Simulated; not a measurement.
Molecular dynamics, with input and output: SnH$_{2}$Cl$_{2}$ (part 1 of 2)

System: SnH$_{2}$Cl$_{2}$.
Method: RKS B3LYP-D4/def2-SVP.

It belongs to a series of runs on one base structure; here: dynamics from the highest image of the converged band. Figures and captions count atoms from 1; the log counts them from 0 in places.

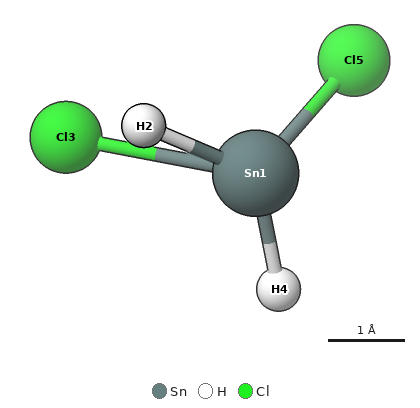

The structure as given in the input (ball-and-stick view, seen at a tilt; atoms are numbered from 1 in the order of the input). Sticks mark near contacts. Bond lengths as drawn: Cl–Sn 2.38 to 2.66 Å and H–Sn 1.73 to 1.79 Å.

Key numbers:

| quantity | value |
| --- | --- |
| outcome | finished |
| mean temperature over the second half | 2624 K |
| trajectory | 84 steps, 42 fs |
| ensemble | nve |
| temperature in the input | 100.0 K |
| time step | 0.5 fs |
| potential energy (last step) | −30905.0688 eV |
| mean-field energy (last step) | −30904.8597 eV |
| largest force (length of the vector) (last step) | 1.974 eV/Å |
| hardware | 1 thread of Intel Xeon @ 2.50GHz (Skylake/Cascade Lake), 189 GiB of memory available, shared host |
| wall time | 8.6 min |
| peak memory | 0.16 GiB |

So short a trajectory is not equilibrated.

The input:
```yaml
crystal:
  periodic: [false, false, false]
  atoms:
    - { symbol: Sn, position_ang: [-0.304642, 0.082758, 0.399614] }
    - { symbol: H, position_ang: [0.944871, -0.076988, 1.666256] }
    - { symbol: Cl, position_ang: [2.348747, -0.028534, 0.521433] }
    - { symbol: H, position_ang: [-0.565473, 1.350109, -0.752366] }
    - { symbol: Cl, position_ang: [-0.946603, -1.874144, -0.789637] }
basis:
  gaussian: { orbitals: def2-SVP }
hamiltonian:
  xc: b3lyp
  dispersion: d4
md:
  timestep: 0.5
  n_steps: 84
  ensemble: nve
  temperature: 100.0
  initial_velocities: maxwell_boltzmann
  seed: 3023
```

Command:
```bash
dft run input.yaml --threads 1 --pin off --max-ram 2048MiB --backend cpu --events-out ev --progress --plain --runs-dir out
```

The program's output:
```
Engine: dft, x86_64-unknown-linux-gnu
Functional definition: B3LYP
  parameter a0 = 0.2
  parameter ax = 0.72
  parameter ac = 0.81
  exchange = (1 - a0 - ax)*slater_x + ax*b88_x + a0*exact_x
  correlation = (1 - ac)*vwn_rpa_c + ac*lyp_c
822 factors; integrals over basis functions are off by at most 2.5e-4 eV
mean field evaluation 1: about -30902.9285 eV, gradient 2.0e1 eV
mean field evaluation 2: about -30898.6382 eV, gradient 4.2e1 eV
mean field evaluation 4: about -30904.2488 eV, gradient 2.4e0 eV
mean field evaluation 8: about -30904.2682 eV, gradient 2.3e-2 eV
mean field -30904.26815983 eV, -1135.7109072085 hartree, gradient 8.1e-5 eV, S^2 0.000000; 0 other end points of the search recorded, 0 dependent functions left out
the calculation of the forces begins
reference -30904.26839366 eV, -1135.7109158017 hartree; 29, 29 occupied and 43, 43 virtual orbitals, 822 factors
md step     0: t =     0.00 fs  T =   100.0 K  F+E_penalty+E_count = -30904.47207015 eV  E_kin = 0.038778 eV  conserved = -30904.43329215 eV  (23 SCF iters)
these checks for a lower state are left out or cut short: starts, cluster_reference, orbital_swaps, neighbouring_geometries, increment
822 factors; integrals over basis functions are off by at most 2.5e-4 eV
mean field evaluation 16: about -30904.2678 eV, gradient 3.7e-1 eV
mean field -30904.26813384 eV, -1135.7109062533 hartree, gradient 1.2e-5 eV, S^2 0.000000; 0 other end points of the search recorded, 0 dependent functions left out
the calculation of the forces begins
reference -30904.26836769 eV, -1135.7109148470 hartree; 29, 29 occupied and 43, 43 virtual orbitals, 822 factors
md step     1: t =     0.50 fs  T =    99.8 K  F+E_penalty+E_count = -30904.47198962 eV  E_kin = 0.038698 eV  conserved = -30904.43329192 eV  (23 SCF iters)
[... from here on the SCF iterations and repeated set-up lines of each step are left out, up to the last step ...]
md step     2: t =     1.00 fs  T =    99.4 K  F+E_penalty+E_count = -30904.47182068 eV  E_kin = 0.038531 eV  conserved = -30904.43328998 eV  (23 SCF iters)
md step     3: t =     1.50 fs  T =    98.8 K  F+E_penalty+E_count = -30904.47159875 eV  E_kin = 0.038312 eV  conserved = -30904.43328629 eV  (23 SCF iters)
md step     4: t =     2.00 fs  T =    98.3 K  F+E_penalty+E_count = -30904.47138640 eV  E_kin = 0.038106 eV  conserved = -30904.43328085 eV  (23 SCF iters)
md step     5: t =     2.50 fs  T =    98.0 K  F+E_penalty+E_count = -30904.47127091 eV  E_kin = 0.037997 eV  conserved = -30904.43327434 eV  (23 SCF iters)
md step     6: t =     3.00 fs  T =    98.2 K  F+E_penalty+E_count = -30904.47135843 eV  E_kin = 0.038091 eV  conserved = -30904.43326696 eV  (23 SCF iters)
md step     7: t =     3.50 fs  T =    99.3 K  F+E_penalty+E_count = -30904.47176883 eV  E_kin = 0.038510 eV  conserved = -30904.43325913 eV  (23 SCF iters)
md step     8: t =     4.00 fs  T =   101.5 K  F+E_penalty+E_count = -30904.47262904 eV  E_kin = 0.039378 eV  conserved = -30904.43325125 eV  (23 SCF iters)
md step     9: t =     4.50 fs  T =   105.3 K  F+E_penalty+E_count = -30904.47406675 eV  E_kin = 0.040823 eV  conserved = -30904.43324369 eV  (23 SCF iters)
md step    10: t =     5.00 fs  T =   110.8 K  F+E_penalty+E_count = -30904.47620516 eV  E_kin = 0.042968 eV  conserved = -30904.43323685 eV  (23 SCF iters)
md step    11: t =     5.50 fs  T =   118.4 K  F+E_penalty+E_count = -30904.47915867 eV  E_kin = 0.045928 eV  conserved = -30904.43323049 eV  (23 SCF iters)
md step    12: t =     6.00 fs  T =   128.4 K  F+E_penalty+E_count = -30904.48303262 eV  E_kin = 0.049808 eV  conserved = -30904.43322471 eV  (23 SCF iters)
md step    13: t =     6.50 fs  T =   141.1 K  F+E_penalty+E_count = -30904.48792408 eV  E_kin = 0.054705 eV  conserved = -30904.43321927 eV  (24 SCF iters)
md step    14: t =     7.00 fs  T =   156.6 K  F+E_penalty+E_count = -30904.49392615 eV  E_kin = 0.060712 eV  conserved = -30904.43321377 eV  (23 SCF iters)
md step    15: t =     7.50 fs  T =   175.2 K  F+E_penalty+E_count = -30904.50113455 eV  E_kin = 0.067927 eV  conserved = -30904.43320774 eV  (23 SCF iters)
md step    16: t =     8.00 fs  T =   197.2 K  F+E_penalty+E_count = -30904.50965583 eV  E_kin = 0.076455 eV  conserved = -30904.43320063 eV  (23 SCF iters)
md step    17: t =     8.50 fs  T =   222.9 K  F+E_penalty+E_count = -30904.51961632 eV  E_kin = 0.086424 eV  conserved = -30904.43319194 eV  (22 SCF iters)
md step    18: t =     9.00 fs  T =   252.7 K  F+E_penalty+E_count = -30904.53117061 eV  E_kin = 0.097989 eV  conserved = -30904.43318127 eV  (23 SCF iters)
md step    19: t =     9.50 fs  T =   287.1 K  F+E_penalty+E_count = -30904.54450867 eV  E_kin = 0.111340 eV  conserved = -30904.43316839 eV  (25 SCF iters)
md step    20: t =    10.00 fs  T =   326.7 K  F+E_penalty+E_count = -30904.55986028 eV  E_kin = 0.126707 eV  conserved = -30904.43315327 eV  (23 SCF iters)
md step    21: t =    10.50 fs  T =   372.3 K  F+E_penalty+E_count = -30904.57749617 eV  E_kin = 0.144360 eV  conserved = -30904.43313618 eV  (23 SCF iters)
md step    22: t =    11.00 fs  T =   424.5 K  F+E_penalty+E_count = -30904.59772508 eV  E_kin = 0.164607 eV  conserved = -30904.43311762 eV  (23 SCF iters, 3 dispersion substeps)
md step    23: t =    11.50 fs  T =   484.3 K  F+E_penalty+E_count = -30904.62088655 eV  E_kin = 0.187788 eV  conserved = -30904.43309850 eV  (27 SCF iters, 3 dispersion substeps)
md step    24: t =    12.00 fs  T =   552.5 K  F+E_penalty+E_count = -30904.64733887 eV  E_kin = 0.214259 eV  conserved = -30904.43307983 eV  (27 SCF iters, 3 dispersion substeps)
md step    25: t =    12.50 fs  T =   630.2 K  F+E_penalty+E_count = -30904.67744325 eV  E_kin = 0.244380 eV  conserved = -30904.43306300 eV  (27 SCF iters, 3 dispersion substeps)
md step    26: t =    13.00 fs  T =   718.2 K  F+E_penalty+E_count = -30904.71154392 eV  E_kin = 0.278494 eV  conserved = -30904.43304956 eV  (27 SCF iters, 3 dispersion substeps)
md step    27: t =    13.50 fs  T =   817.2 K  F+E_penalty+E_count = -30904.74994483 eV  E_kin = 0.316904 eV  conserved = -30904.43304110 eV  (27 SCF iters, 3 dispersion substeps)
md step    28: t =    14.00 fs  T =   928.0 K  F+E_penalty+E_count = -30904.79288443 eV  E_kin = 0.359845 eV  conserved = -30904.43303986 eV  (27 SCF iters, 3 dispersion substeps)
md step    29: t =    14.50 fs  T =  1050.7 K  F+E_penalty+E_count = -30904.84050687 eV  E_kin = 0.407459 eV  conserved = -30904.43304748 eV  (27 SCF iters, 3 dispersion substeps)
md step    30: t =    15.00 fs  T =  1185.6 K  F+E_penalty+E_count = -30904.89283557 eV  E_kin = 0.459770 eV  conserved = -30904.43306565 eV  (27 SCF iters, 3 dispersion substeps)
md step    31: t =    15.50 fs  T =  1332.3 K  F+E_penalty+E_count = -30904.94974851 eV  E_kin = 0.516653 eV  conserved = -30904.43309546 eV  (27 SCF iters, 3 dispersion substeps)
md step    32: t =    16.00 fs  T =  1490.1 K  F+E_penalty+E_count = -30905.01095909 eV  E_kin = 0.577821 eV  conserved = -30904.43313814 eV  (27 SCF iters, 3 dispersion substeps)
md step    33: t =    16.50 fs  T =  1657.7 K  F+E_penalty+E_count = -30905.07600026 eV  E_kin = 0.642806 eV  conserved = -30904.43319387 eV  (27 SCF iters, 3 dispersion substeps)
md step    34: t =    17.00 fs  T =  1833.4 K  F+E_penalty+E_count = -30905.14421869 eV  E_kin = 0.710957 eV  conserved = -30904.43326216 eV  (27 SCF iters, 3 dispersion substeps)
md step    35: t =    17.50 fs  T =  2015.2 K  F+E_penalty+E_count = -30905.21478236 eV  E_kin = 0.781441 eV  conserved = -30904.43334093 eV  (27 SCF iters, 3 dispersion substeps)
md step    36: t =    18.00 fs  T =  2200.4 K  F+E_penalty+E_count = -30905.28670776 eV  E_kin = 0.853280 eV  conserved = -30904.43342751 eV  (27 SCF iters, 3 dispersion substeps)
md step    37: t =    18.50 fs  T =  2386.3 K  F+E_penalty+E_count = -30905.35889494 eV  E_kin = 0.925375 eV  conserved = -30904.43352036 eV  (27 SCF iters, 3 dispersion substeps)
md step    38: t =    19.00 fs  T =  2569.9 K  F+E_penalty+E_count = -30905.43015494 eV  E_kin = 0.996537 eV  conserved = -30904.43361793 eV  (25 SCF iters, 3 dispersion substeps)
md step    39: t =    19.50 fs  T =  2747.8 K  F+E_penalty+E_count = -30905.49924020 eV  E_kin = 1.065524 eV  conserved = -30904.43371660 eV  (27 SCF iters, 3 dispersion substeps)
md step    40: t =    20.00 fs  T =  2916.8 K  F+E_penalty+E_count = -30905.56489562 eV  E_kin = 1.131084 eV  conserved = -30904.43381205 eV  (26 SCF iters, 3 dispersion substeps)
md step    41: t =    20.50 fs  T =  3074.0 K  F+E_penalty+E_count = -30905.62591774 eV  E_kin = 1.192016 eV  conserved = -30904.43390140 eV  (27 SCF iters, 3 dispersion substeps)
md step    42: t =    21.00 fs  T =  3216.3 K  F+E_penalty+E_count = -30905.68120298 eV  E_kin = 1.247221 eV  conserved = -30904.43398164 eV  (27 SCF iters, 3 dispersion substeps)
md step    43: t =    21.50 fs  T =  3341.4 K  F+E_penalty+E_count = -30905.72979236 eV  E_kin = 1.295743 eV  conserved = -30904.43404952 eV  (27 SCF iters, 3 dispersion substeps)
md step    44: t =    22.00 fs  T =  3447.4 K  F+E_penalty+E_count = -30905.77091652 eV  E_kin = 1.336815 eV  conserved = -30904.43410159 eV  (26 SCF iters, 3 dispersion substeps)
md step    45: t =    22.50 fs  T =  3532.7 K  F+E_penalty+E_count = -30905.80403781 eV  E_kin = 1.369901 eV  conserved = -30904.43413662 eV  (28 SCF iters, 3 dispersion substeps)
md step    46: t =    23.00 fs  T =  3596.7 K  F+E_penalty+E_count = -30905.82886894 eV  E_kin = 1.394714 eV  conserved = -30904.43415475 eV  (28 SCF iters, 3 dispersion substeps)
md step    47: t =    23.50 fs  T =  3639.2 K  F+E_penalty+E_count = -30905.84536957 eV  E_kin = 1.411214 eV  conserved = -30904.43415528 eV  (30 SCF iters, 3 dispersion substeps)
md step    48: t =    24.00 fs  T =  3660.8 K  F+E_penalty+E_count = -30905.85374048 eV  E_kin = 1.419600 eV  conserved = -30904.43414020 eV  (30 SCF iters, 3 dispersion substeps)
md step    49: t =    24.50 fs  T =  3662.6 K  F+E_penalty+E_count = -30905.85439681 eV  E_kin = 1.420284 eV  conserved = -30904.43411271 eV  (29 SCF iters, 3 dispersion substeps)
md step    50: t =    25.00 fs  T =  3646.0 K  F+E_penalty+E_count = -30905.84792389 eV  E_kin = 1.413850 eV  conserved = -30904.43407436 eV  (29 SCF iters, 3 dispersion substeps)
md step    51: t =    25.50 fs  T =  3612.9 K  F+E_penalty+E_count = -30905.83504380 eV  E_kin = 1.401016 eV  conserved = -30904.43402739 eV  (29 SCF iters, 3 dispersion substeps)
md step    52: t =    26.00 fs  T =  3565.4 K  F+E_penalty+E_count = -30905.81657597 eV  E_kin = 1.382599 eV  conserved = -30904.43397677 eV  (29 SCF iters, 3 dispersion substeps)
md step    53: t =    26.50 fs  T =  3505.7 K  F+E_penalty+E_count = -30905.79337619 eV  E_kin = 1.359452 eV  conserved = -30904.43392452 eV  (29 SCF iters, 3 dispersion substeps)
md step    54: t =    27.00 fs  T =  3436.1 K  F+E_penalty+E_count = -30905.76630553 eV  E_kin = 1.332435 eV  conserved = -30904.43387051 eV  (29 SCF iters, 3 dispersion substeps)
md step    55: t =    27.50 fs  T =  3358.6 K  F+E_penalty+E_count = -30905.73621820 eV  E_kin = 1.302399 eV  conserved = -30904.43381880 eV  (29 SCF iters, 3 dispersion substeps)
md step    56: t =    28.00 fs  T =  3275.4 K  F+E_penalty+E_count = -30905.70391455 eV  E_kin = 1.270142 eV  conserved = -30904.43377221 eV  (26 SCF iters, 3 dispersion substeps)
md step    57: t =    28.50 fs  T =  3188.4 K  F+E_penalty+E_count = -30905.67010944 eV  E_kin = 1.236380 eV  conserved = -30904.43372905 eV  (29 SCF iters, 3 dispersion substeps)
md step    58: t =    29.00 fs  T =  3099.0 K  F+E_penalty+E_count = -30905.63543977 eV  E_kin = 1.201749 eV  conserved = -30904.43369081 eV  (29 SCF iters, 3 dispersion substeps)
md step    59: t =    29.50 fs  T =  3008.9 K  F+E_penalty+E_count = -30905.60044968 eV  E_kin = 1.166790 eV  conserved = -30904.43365980 eV  (29 SCF iters, 3 dispersion substeps)
md step    60: t =    30.00 fs  T =  2919.0 K  F+E_penalty+E_count = -30905.56556965 eV  E_kin = 1.131935 eV  conserved = -30904.43363482 eV  (29 SCF iters, 3 dispersion substeps)
md step    61: t =    30.50 fs  T =  2830.2 K  F+E_penalty+E_count = -30905.53112612 eV  E_kin = 1.097511 eV  conserved = -30904.43361504 eV  (29 SCF iters, 3 dispersion substeps)
md step    62: t =    31.00 fs  T =  2743.2 K  F+E_penalty+E_count = -30905.49735073 eV  E_kin = 1.063749 eV  conserved = -30904.43360158 eV  (30 SCF iters, 3 dispersion substeps)
md step    63: t =    31.50 fs  T =  2658.2 K  F+E_penalty+E_count = -30905.46437433 eV  E_kin = 1.030780 eV  conserved = -30904.43359411 eV  (30 SCF iters, 3 dispersion substeps)
md step    64: t =    32.00 fs  T =  2575.3 K  F+E_penalty+E_count = -30905.43223316 eV  E_kin = 0.998642 eV  conserved = -30904.43359145 eV  (30 SCF iters, 3 dispersion substeps)
md step    65: t =    32.50 fs  T =  2494.4 K  F+E_penalty+E_count = -30905.40088534 eV  E_kin = 0.967293 eV  conserved = -30904.43359229 eV  (30 SCF iters, 3 dispersion substeps)
md step    66: t =    33.00 fs  T =  2415.4 K  F+E_penalty+E_count = -30905.37022583 eV  E_kin = 0.936629 eV  conserved = -30904.43359641 eV  (30 SCF iters, 3 dispersion substeps)
md step    67: t =    33.50 fs  T =  2337.7 K  F+E_penalty+E_count = -30905.34009696 eV  E_kin = 0.906495 eV  conserved = -30904.43360206 eV  (30 SCF iters, 3 dispersion substeps)
md step    68: t =    34.00 fs  T =  2260.8 K  F+E_penalty+E_count = -30905.31031088 eV  E_kin = 0.876703 eV  conserved = -30904.43360771 eV  (30 SCF iters, 3 dispersion substeps)
md step    69: t =    34.50 fs  T =  2184.4 K  F+E_penalty+E_count = -30905.28067766 eV  E_kin = 0.847066 eV  conserved = -30904.43361145 eV  (30 SCF iters, 3 dispersion substeps)
md step    70: t =    35.00 fs  T =  2108.0 K  F+E_penalty+E_count = -30905.25103890 eV  E_kin = 0.817428 eV  conserved = -30904.43361093 eV  (30 SCF iters, 3 dispersion substeps)
md step    71: t =    35.50 fs  T =  2031.3 K  F+E_penalty+E_count = -30905.22130703 eV  E_kin = 0.787704 eV  conserved = -30904.43360320 eV  (29 SCF iters, 3 dispersion substeps)
md step    72: t =    36.00 fs  T =  1954.5 K  F+E_penalty+E_count = -30905.19151195 eV  E_kin = 0.757926 eV  conserved = -30904.43358613 eV  (29 SCF iters, 3 dispersion substeps)
md step    73: t =    36.50 fs  T =  1878.1 K  F+E_penalty+E_count = -30905.16184573 eV  E_kin = 0.728288 eV  conserved = -30904.43355743 eV  (29 SCF iters, 3 dispersion substeps)
md step    74: t =    37.00 fs  T =  1803.1 K  F+E_penalty+E_count = -30905.13270297 eV  E_kin = 0.699188 eV  conserved = -30904.43351521 eV  (26 SCF iters, 3 dispersion substeps)
md step    75: t =    37.50 fs  T =  1731.0 K  F+E_penalty+E_count = -30905.10470977 eV  E_kin = 0.671251 eV  conserved = -30904.43345876 eV  (29 SCF iters, 3 dispersion substeps)
md step    76: t =    38.00 fs  T =  1664.2 K  F+E_penalty+E_count = -30905.07873275 eV  E_kin = 0.645343 eV  conserved = -30904.43338965 eV  (29 SCF iters, 3 dispersion substeps)
md step    77: t =    38.50 fs  T =  1605.4 K  F+E_penalty+E_count = -30905.05585347 eV  E_kin = 0.622541 eV  conserved = -30904.43331209 eV  (29 SCF iters, 3 dispersion substeps)
md step    78: t =    39.00 fs  T =  1557.8 K  F+E_penalty+E_count = -30905.03729817 eV  E_kin = 0.604065 eV  conserved = -30904.43323359 eV  (29 SCF iters, 3 dispersion substeps)
md step    79: t =    39.50 fs  T =  1524.5 K  F+E_penalty+E_count = -30905.02431943 eV  E_kin = 0.591156 eV  conserved = -30904.43316379 eV  (29 SCF iters, 3 dispersion substeps)
md step    80: t =    40.00 fs  T =  1508.4 K  F+E_penalty+E_count = -30905.01803986 eV  E_kin = 0.584926 eV  conserved = -30904.43311384 eV  (29 SCF iters, 3 dispersion substeps)
md step    81: t =    40.50 fs  T =  1511.6 K  F+E_penalty+E_count = -30905.01927487 eV  E_kin = 0.586181 eV  conserved = -30904.43309400 eV  (29 SCF iters, 3 dispersion substeps)
md step    82: t =    41.00 fs  T =  1535.0 K  F+E_penalty+E_count = -30905.02836799 eV  E_kin = 0.595257 eV  conserved = -30904.43311146 eV  (29 SCF iters, 3 dispersion substeps)
md step    83: t =    41.50 fs  T =  1578.0 K  F+E_penalty+E_count = -30905.04507726 eV  E_kin = 0.611909 eV  conserved = -30904.43316795 eV  (29 SCF iters, 3 dispersion substeps)
these checks for a lower state are left out or cut short: starts, cluster_reference, orbital_swaps, neighbouring_geometries, increment
817 factors; integrals over basis functions are off by at most 2.9e-4 eV
mean field evaluation 640: about -30904.8091 eV, gradient 7.8e-1 eV
mean field -30904.85947683 eV, -1135.7326377075 hartree, gradient 1.1e-5 eV, S^2 0.000000; 0 other end points of the search recorded, 0 dependent functions left out
the calculation of the forces begins
reference -30904.85970830 eV, -1135.7326462138 hartree; 29, 29 occupied and 43, 43 virtual orbitals, 817 factors
817 factors; integrals over basis functions are off by at most 2.9e-4 eV
mean field -30904.85947683 eV, -1135.7326377075 hartree, gradient 1.1e-5 eV, S^2 0.000000; 1 other end points of the search recorded, 0 dependent functions left out
the calculation of the forces begins
reference -30904.85970830 eV, -1135.7326462138 hartree; 29, 29 occupied and 43, 43 virtual orbitals, 817 factors
md step    84: t =    42.00 fs  T =  1638.3 K  F+E_penalty+E_count = -30905.06854743 eV  E_kin = 0.635289 eV  conserved = -30904.43325855 eV  (26 SCF iters, 3 dispersion substeps)
```

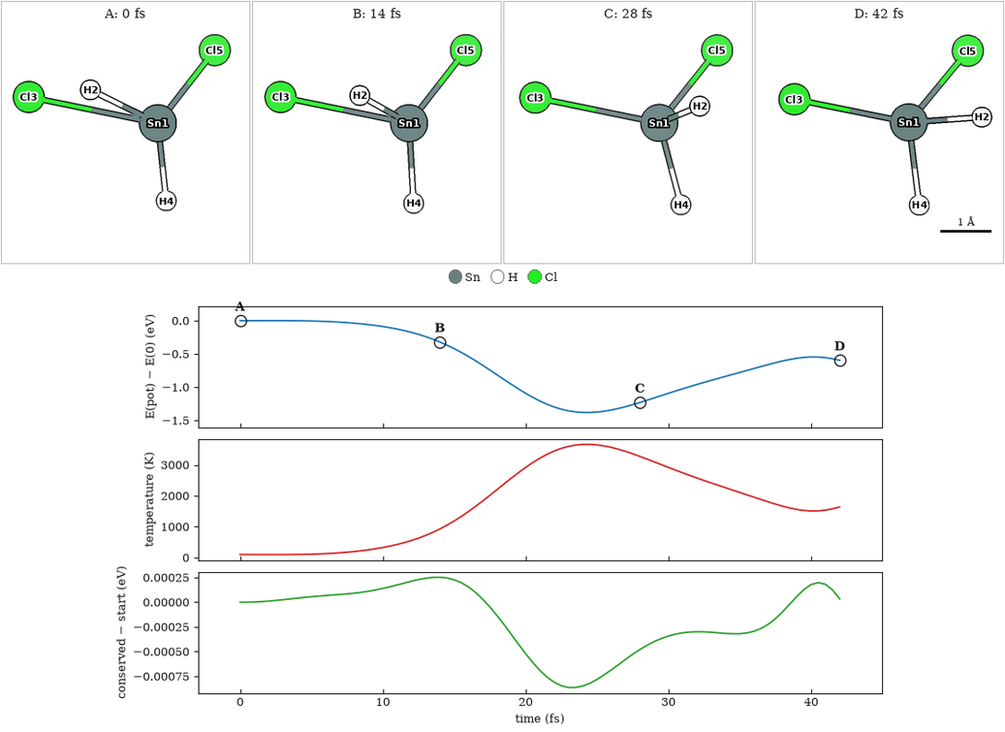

Frames of the molecular dynamics (ball-and-stick, seen at a tilt) above the curves, on which the letters mark them. The trajectory kept here has 85 frames over 42 fs. The temperature starts at 100 K, ranges from 98 to 3663 K and averages 2624 K over the second half. The potential energy ends 0.596 eV below its first value. The conserved quantity stays within 0.0011 eV. After an unweighted best fit of the last frame on the first, the root-mean-square displacement is 0.99 Å, and H2 has moved furthest (1.69 Å).
